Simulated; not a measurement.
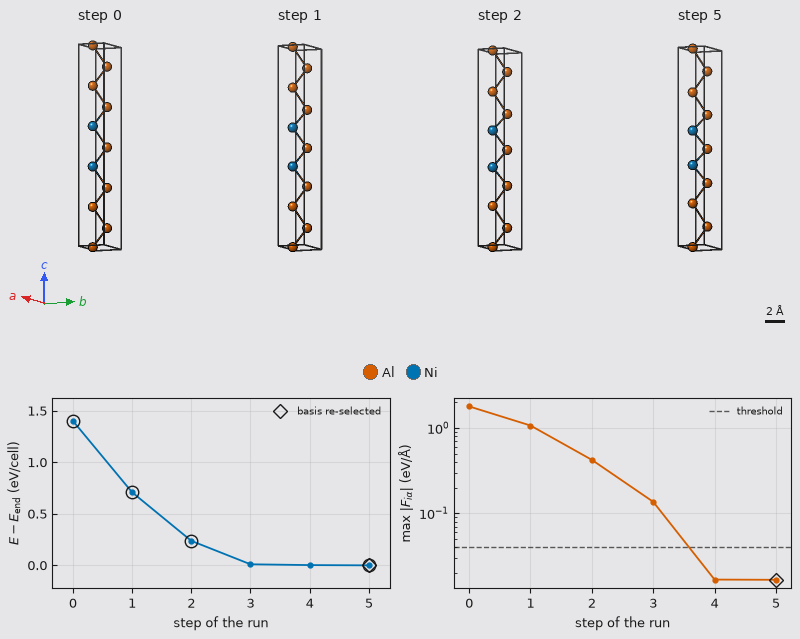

Frames of a relaxation of a crystal of Al₄Ni (a generated structure, set up in P-6m2) (coarse preliminary run), marked on the history of the run. Style: ball-and-stick. Shown: the cell of the calculation, from a free direction.

All numbers below come from an electronic-structure code, DFT PBE, scalar-relativistic, plane waves, PAW. (plane-wave cutoff 420 eV; k-point mesh 6 × 6 × 1; occupations gaussian; smearing width 0.1 eV; collinear spin; cell and atoms relaxed; force threshold 0.04 eV/Å; at most 70 steps)

Question: Describe the path.

Answer: The energy falls by 1.403 eV per cell of the calculation in 4 accepted moves (5 points after the start). Largest force component: 1.8 eV/Å at the start, 0.017 eV/Å at the end. Pressure: 2.61 GPa at the start and 0.12 GPa at the end. At 1 point the geometry stayed and the basis and grid were re-selected for the new cell (energy shift of 2.6 meV per cell of the calculation at most each time). The largest moves relative to the cell, 0.61 Å, are those of Al atoms. Largest moves by element: Al 0.61 Å, Ni 0.29 Å. Cell: a = b 2.753 → 2.817 Å (+2.3 %), c 22.096 → 21.740 Å (−1.6 %). Volume +3.0 %. Some distances before and after: Al–Ni 2.722 → 2.467 Å, Al–Ni 2.722 → 2.490 Å, Al–Al 2.722 → 2.918 Å, Al–Al 2.722 → 2.873 Å. The space group stays P-6m2 (No. 187). The program noted that the starting moments weren't kept. Energy changes below include the shifts from bases selected anew. From step 0 to 1: Al atoms move most (0.19 Å), volume +1.8 %, energy −0.693 eV per cell of the calculation. From step 1 to 2: Al atoms move most (0.19 Å), volume −0.6 %, energy −0.472 eV per cell of the calculation. From step 2 to 5: Al atoms move most (0.24 Å), volume +1.8 %, energy −0.238 eV per cell of the calculation.

Limits of the set-up: the k-point mesh may be coarse for a cell with partly filled bands.

Cost: the PBE cell relaxation behind this (10 atoms in its input) took 79 s of wall time on one thread of Arm Neoverse V2, with a peak memory of 0.4 GiB. The command was `dft run input.yaml --threads 1 --pin off --max-ram 2560MiB --backend cpu --events-out ev --progress --plain --runs-dir out`. The host was shared, and the program was a development build.
